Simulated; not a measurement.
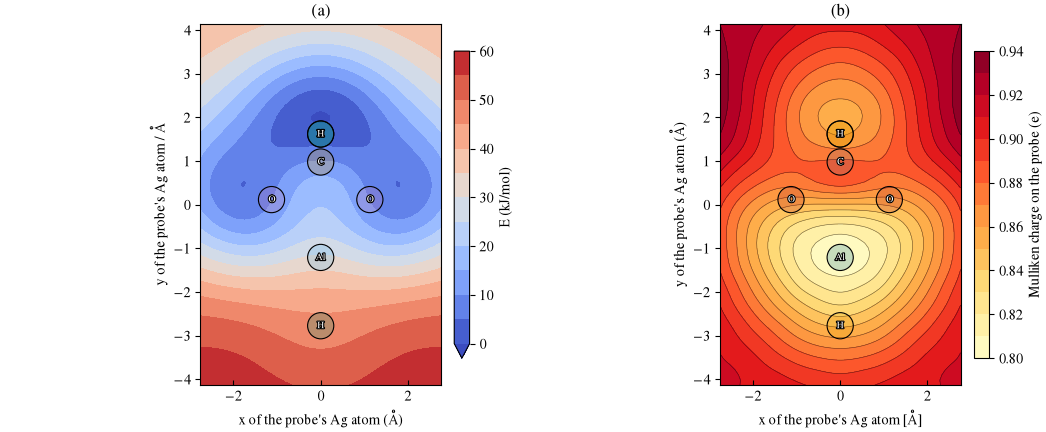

CH₃AlO₂ (SMILES C1[O][AlH][O]1) with the probe Ag+. The probe is moved over a plane parallel to the molecule's main plane, 3.20 Å above it. Coordinates scanned: (1) x of the probe's Ag atom; (2) y of the probe's Ag atom. Nothing is relaxed (molecule and probe rigid). The grid has 13 × 19 points; 133 points were computed and 114 follow by symmetry. Points are written as (first, second). Energies: kJ/mol, counted from the lowest grid point. Theory: RKS PBE0-D4/def2-SVP.

Panel (a) is the energy; panel (b) is the computed Mulliken charge on the probe, in e.

The picture shows filled contours, labelled circles for the molecule's atoms, projected on the plane. Between grid points the surface is interpolated.

**How does the Mulliken charge on the probe vary over the map, and what is it at the lowest grid point?**

Leaving out the highest fifth of the energies, it runs from 0.80 e at (0.00 Å, −0.92 Å) [nearest 1 Al at 3.21 Å] to 0.94 e at (−2.76 Å, 2.30 Å) [nearest 1 H at 3.66 Å]. At the lowest grid point, (0.00 Å, 1.84 Å) [nearest 1 H at 2.31 Å], it is 0.86 e.

The run behind this (8 atoms in its input) took 25 min of wall time on one thread of Arm Neoverse N1. The command was `dft run input.yaml --threads 1 --pin off --max-ram 2560MiB --backend cpu --events-out ev --progress --plain --runs-dir out`. The host was shared, and the program was a development build.
